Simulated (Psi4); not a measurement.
SiH4OF (charge −1): interaction calculation (part 1 of 2)

SiH4OF, charge −1, SMILES [SiH3-].OF, computed with SAPT0/jun-cc-pVTZ, RHF (Psi4 1.11).

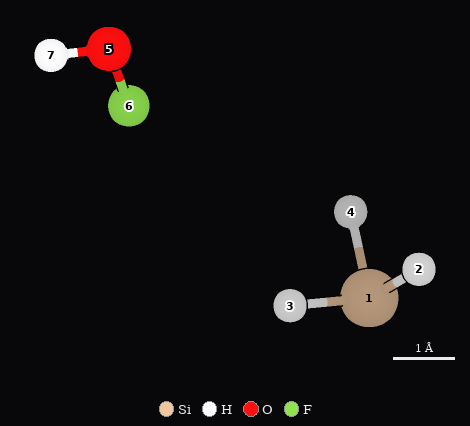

The input geometry (ball-and-stick view, seen at a tilt; atoms are numbered from 1 in the order of the input).

### Input (job.py)
```python
import psi4

psi4.set_memory(1600000000)
psi4.set_num_threads(1)
psi4.core.set_output_file('fh4osi.out', False)

mol = psi4.geometry("""
-1 1
Si     0.539700    -0.050720    -0.300900
H      0.426600     0.622270     1.085900
H     -0.298500    -1.283720     0.106800
H     -0.667800     0.712180    -0.891800
--
0 1
O     -5.962410    -1.462760     1.910200
F     -4.845280    -1.610640     1.103550
H     -6.465280    -2.271130     1.718750
symmetry c1
no_reorient
no_com
""")

psi4.set_options({
    'basis': 'jun-cc-pVTZ',
    'scf_type': 'df',
    'freeze_core': 'true',
})

energy_value = psi4.energy('sapt0')
print(f'sapt0 energy: {energy_value:.10f} Eh')
```

Run on 1 thread of AMD EPYC (Zen 3), 24 GiB of memory available, shared host.

Launch command:
```bash
python job.py
```

### What the program printed
```
=> Loading Basis Set <=

    Name: JUN-CC-PVTZ
    Role: ORBITAL
    Keyword: BASIS

   => Loading Basis Set <=

    Name: JUN-CC-PVTZ
    Role: ORBITAL
    Keyword: BASIS

  //>>>>>>>>>>>>>>>>>>>>>>>>>>>>>>>>>>>//
  //              Dimer HF             //
  //<<<<<<<<<<<<<<<<<<<<<<<<<<<<<<<<<<<//

   => Loading Basis Set <=

    Name: JUN-CC-PVTZ
    Role: ORBITAL
    Keyword: BASIS

         ---------------------------------------------------------
                                   SCF
                              RHF Reference
                        1 Threads,   1525 MiB Core
         ---------------------------------------------------------

  ==> Geometry <==

    Molecular point group: c1
    Full point group: C1

    Geometry (in Angstrom), charge = -1, multiplicity = 1:

       Center              X                  Y                   Z               Mass
    ------------   -----------------  -----------------  -----------------  -----------------
         SI           0.539700000000    -0.050720000000    -0.300900000000    27.976926534650
         H            0.426600000000     0.622270000000     1.085900000000     1.007825032230
         H           -0.298500000000    -1.283720000000     0.106800000000     1.007825032230
         H           -0.667800000000     0.712180000000    -0.891800000000     1.007825032230
         O           -5.962410000000    -1.462760000000     1.910200000000    15.994914619570
         F           -4.845280000000    -1.610640000000     1.103550000000    18.998403162730
         H           -6.465280000000    -2.271130000000     1.718750000000     1.007825032230

  Running in c1 symmetry.

  Rotational constants: A =      1.56583  B =      0.01362  C =      0.01356 [cm^-1]
  Rotational constants: A =  46942.31951  B =    408.25961  C =    406.46855 [MHz]
  Nuclear repulsion =   75.464643891920346

  Charge       = -1
  Multiplicity = 1
  Electrons    = 36
  Nalpha       = 18
  Nbeta        = 18

  ==> Algorithm <==

  SCF Algorithm Type is DF.
  DIIS enabled.
  MOM disabled.
  Fractional occupation disabled.
  Guess Type is SAD.
  Energy threshold   = 1.00e-08
  Density threshold  = 1.00e-08
  Integral threshold = 1.00e-12

  ==> Primary Basis <==

  Basis Set: JUN-CC-PVTZ
    Blend: JUN-CC-PVTZ
    Number of shells: 65
    Number of basis functions: 177
    Number of Cartesian functions: 199
    Spherical Harmonics?: true
    Max angular momentum: 3

   => Loading Basis Set <=

    Name: (JUN-CC-PVTZ AUX)
    Role: JKFIT
    Keyword: DF_BASIS_SCF

  ==> Integral Setup <==

  DFHelper Memory: AOs need 0.088 GiB; user supplied 1.118 GiB.
  SCF_SUBTYPE=INCORE selected. In-core MEM_DF algorithm will be used.
  Using in-core AOs.

  ==> MemDFJK: Density-Fitted J/K Matrices <==

    J tasked:                   Yes
    K tasked:                   Yes
    wK tasked:                   No
    Memory [MiB]:              1144
    Algorithm:                 Core
    Schwarz Cutoff:           1E-12
    Mask sparsity (%):      23.4926
    Fitting Condition:        1E-10

   => Auxiliary Basis Set <=

  Basis Set: (JUN-CC-PVTZ AUX)
    Blend: JUN-CC-PVTZ-JKFIT
    Number of shells: 139
    Number of basis functions: 447
    Number of Cartesian functions: 537
    Spherical Harmonics?: true
    Max angular momentum: 4

  Minimum eigenvalue in the overlap matrix is 7.6427595899E-04.
  Reciprocal condition number of the overlap matrix is 1.3275881019E-04.
    Using symmetric orthogonalization.

  ==> Pre-Iterations <==

  SCF Guess: Superposition of Atomic Densities via on-the-fly atomic UHF (no occupation information).

   -------------------------
    Irrep   Nso     Nmo
   -------------------------
     A        177     177
   -------------------------
    Total     177     177
   -------------------------

  ==> Iterations <==

                           Total Energy        Delta E     RMS |[F,P]|

   @DF-RHF iter SAD:  -464.18651079618274   -4.64187e+02   0.00000e+00
   @DF-RHF iter   1:  -465.36694035490677   -1.18043e+00   2.09761e-03 ADIIS/DIIS
   @DF-RHF iter   2:  -465.44497107975633   -7.80307e-02   6.31932e-04 ADIIS/DIIS
   @DF-RHF iter   3:  -465.45078701254442   -5.81593e-03   1.57976e-04 ADIIS/DIIS
   @DF-RHF iter   4:  -465.45171998470022   -9.32972e-04   7.92591e-05 DIIS
   @DF-RHF iter   5:  -465.45186376775433   -1.43783e-04   2.57607e-05 DIIS
   @DF-RHF iter   6:  -465.45188653834873   -2.27706e-05   6.24797e-06 DIIS
   @DF-RHF iter   7:  -465.45188902828716   -2.48994e-06   2.29397e-06 DIIS
   @DF-RHF iter   8:  -465.45188929466889   -2.66382e-07   9.78258e-07 DIIS
   @DF-RHF iter   9:  -465.45188935701282   -6.23439e-08   3.53960e-07 DIIS
   @DF-RHF iter  10:  -465.45188936582213   -8.80931e-09   1.03138e-07 DIIS
   @DF-RHF iter  11:  -465.45188936659042   -7.68296e-10   2.23545e-08 DIIS
   @DF-RHF iter  12:  -465.45188936662407   -3.36513e-11   6.17918e-09 DIIS
  Energy and wave function converged.

  ==> Post-Iterations <==

    Orbital Energies [Eh]
    ---------------------

    Doubly Occupied:

       1A    -68.524162     2A    -26.268897     3A    -20.608067
       4A     -5.870374     5A     -3.975040     6A     -3.975038
       7A     -3.974333     8A     -1.583918     9A     -1.227711
      10A     -0.705639    11A     -0.651038    12A     -0.617278
      13A     -0.517439    14A     -0.455335    15A     -0.455079
      16A     -0.218608    17A     -0.218518    18A     -0.066635

    Virtual:

      19A      0.168815    20A      0.188896    21A      0.193951
      22A      0.198257    23A      0.209396    24A      0.222365
      25A      0.234062    26A      0.260607    27A      0.292889
      28A      0.299339    29A      0.308493    30A      0.317178
      31A      0.325823    32A      0.329787    33A      0.335005
      34A      0.352122    35A      0.363386    36A      0.419093
      37A      0.439268    38A      0.444286    39A      0.471908
      40A      0.539429    41A      0.588813    42A      0.591805
      43A      0.655320    44A      0.674481    45A      0.675854
      46A      0.678421    47A      0.690418    48A      0.693293
      49A      0.703875    50A      0.707550    51A      0.721522
      52A      0.767981    53A      0.831734    54A      0.835508
      55A      0.874197    56A      0.893910    57A      0.995397
      58A      0.997458    59A      1.000990    60A      1.008778
      61A      1.050090    62A      1.060406    63A      1.117638
      64A      1.125487    65A      1.165721    66A      1.166569
      67A      1.180560    68A      1.196745    69A      1.234299
      70A      1.304436    71A      1.309882    72A      1.313134
      73A      1.393542    74A      1.397670    75A      1.413317
      76A      1.418600    77A      1.481668    78A      1.490342
      79A      1.510487    80A      1.539839    81A      1.542719
      82A      1.560383    83A      1.607290    84A      1.685678
      85A      1.700025    86A      1.748743    87A      1.758384
      88A      1.759798    89A      1.831464    90A      1.854787
      91A      1.855790    92A      1.859849    93A      2.041117
      94A      2.043358    95A      2.163745    96A      2.196738
      97A      2.202928    98A      2.326725    99A      2.367335
     100A      2.806472   101A      2.939867   102A      2.958854
     103A      2.965414   104A      2.982890   105A      2.984822
     106A      3.073936   107A      3.122743   108A      3.124524
     109A      3.276959   110A      3.336401   111A      3.338303
     112A      3.361700   113A      3.605635   114A      3.713855
     115A      3.723372   116A      3.723482   117A      3.737401
     118A      3.807464   119A      3.809923   120A      3.970322
     121A      4.002159   122A      4.010286   123A      4.013338
     124A      4.013624   125A      4.038557   126A      4.196488
     127A      4.199220   128A      4.215341   129A      4.222529
     130A      4.223007   131A      4.306477   132A      4.383423
     133A      4.409773   134A      4.448297   135A      4.450154
     136A      4.467678   137A      4.543662   138A      4.597080
     139A      4.597401   140A      4.663054   141A      4.707014
     142A      4.708466   143A      4.750029   144A      4.840386
     145A      5.092765   146A      5.098678   147A      5.292053
     148A      5.308179   149A      5.419539   150A      5.539959
     151A      5.682490   152A      5.754730   153A      5.833121
     154A      5.939971   155A      6.546192   156A      6.897938
     157A      6.987739   158A      7.064540   159A      7.107414
     160A      7.112121   161A      7.205656   162A      7.355726
     163A      7.471790   164A      7.479107   165A      7.540590
     166A      7.546267   167A      7.829951   168A      8.084197
     169A      8.172481   170A      8.884462   171A      9.394924
     172A      9.405958   173A      9.619554   174A      9.647804
     175A     10.010069   176A     11.585106   177A     14.129793

    Final Occupation by Irrep:
              A
    DOCC [    18 ]
    NA   [    18 ]
    NB   [    18 ]

  @DF-RHF Final Energy:  -465.45188936662407

   => Energetics <=

    Nuclear Repulsion Energy =             75.4646438919203462
    One-Electron Energy =                -802.0068471637447374
    Two-Electron Energy =                 261.0903139052003326
    Total Energy =                       -465.4518893666240729

Computation Completed

Properties will be evaluated at   0.000000,   0.000000,   0.000000 [a0]

Properties computed using the SCF density matrix

 Multipole Moments:

 ------------------------------------------------------------------------------------
     Multipole            Electronic (a.u.)      Nuclear  (a.u.)        Total (a.u.)
 ------------------------------------------------------------------------------------

 L = 1.  Multiply by 2.5417464519 to convert [e a0] to [Debye]
 Dipole X            :        169.9301766         -171.5039464           -1.5737699
 Dipole Y            :         54.5784325          -55.0445473           -0.4661148
 Dipole Z            :        -42.9364295           43.5026292            0.5661997
 Magnitude           :                                                    1.7362594

 ------------------------------------------------------------------------------------

	total time  =          3 seconds =       0.05 minutes

  //>>>>>>>>>>>>>>>>>>>>>>>>>>>>>>>>>>>//
  //            Monomer A HF           //
  //<<<<<<<<<<<<<<<<<<<<<<<<<<<<<<<<<<<//

  ==> Geometry <==

    Molecular point group: c1
    Full point group: C1

    Geometry (in Angstrom), charge = -1, multiplicity = 1:

       Center              X                  Y                   Z               Mass
    ------------   -----------------  -----------------  -----------------  -----------------
         SI           0.539700000000    -0.050720000000    -0.300900000000    27.976926534650
         H            0.426600000000     0.622270000000     1.085900000000     1.007825032230
         H           -0.298500000000    -1.283720000000     0.106800000000     1.007825032230
         H           -0.667800000000     0.712180000000    -0.891800000000     1.007825032230
      Gh(O)          -5.962410000000    -1.462760000000     1.910200000000    15.994914619570
      Gh(F)          -4.845280000000    -1.610640000000     1.103550000000    18.998403162730
      Gh(H)          -6.465280000000    -2.271130000000     1.718750000000     1.007825032230

  Running in c1 symmetry.

  Rotational constants: A =      1.56583  B =      0.01362  C =      0.01356 [cm^-1]
  Rotational constants: A =  46942.31951  B =    408.25961  C =    406.46855 [MHz]
  Nuclear repulsion =   15.080998015112073

  Charge       = -1
  Multiplicity = 1
  Electrons    = 18
  Nalpha       = 9
  Nbeta        = 9

  ==> Iterations <==

                           Total Energy        Delta E     RMS |[F,P]|

   @DF-RHF iter SAD:  -290.05875810222886   -2.90059e+02   0.00000e+00
   @DF-RHF iter   1:  -290.59242350164072   -5.33665e-01   1.35067e-03 ADIIS/DIIS
   @DF-RHF iter   2:  -290.64121972902780   -4.87962e-02   4.78746e-04 ADIIS/DIIS
   @DF-RHF iter   3:  -290.64537363270438   -4.15390e-03   1.04738e-04 ADIIS/DIIS
   @DF-RHF iter   4:  -290.64619224798463   -8.18615e-04   2.44941e-05 DIIS
   @DF-RHF iter   5:  -290.64625098166056   -5.87337e-05   4.22915e-06 DIIS
   @DF-RHF iter   6:  -290.64625301212374   -2.03046e-06   8.48025e-07 DIIS
   @DF-RHF iter   7:  -290.64625311201030   -9.98866e-08   1.89286e-07 DIIS
   @DF-RHF iter   8:  -290.64625311687490   -4.86460e-09   4.82139e-08 DIIS
   @DF-RHF iter   9:  -290.64625311721232   -3.37423e-10   1.00199e-08 DIIS
   @DF-RHF iter  10:  -290.64625311722540   -1.30740e-11   1.72178e-09 DIIS
  Energy and wave function converged.

  ==> Post-Iterations <==

    Final Occupation by Irrep:
              A
    DOCC [     9 ]
    NA   [     9 ]
    NB   [     9 ]

  @DF-RHF Final Energy:  -290.64625311722540

   => Energetics <=

    Nuclear Repulsion Energy =             15.0809980151120726
    One-Electron Energy =                -436.8386227810884179
    Two-Electron Energy =                 131.1113716487509748
    Total Energy =                       -290.6462531172253421

Computation Completed

Properties will be evaluated at   0.000000,   0.000000,   0.000000 [a0]

Properties computed using the SCF density matrix

 Multipole Moments:

 ------------------------------------------------------------------------------------
     Multipole            Electronic (a.u.)      Nuclear  (a.u.)        Total (a.u.)
 ------------------------------------------------------------------------------------
```

Run time: the Psi4 run behind this (7 atoms in its input) took 14 s (wall time) on one thread of AMD EPYC 7B13 (Zen 3). The machine was shared, so the time is rough.
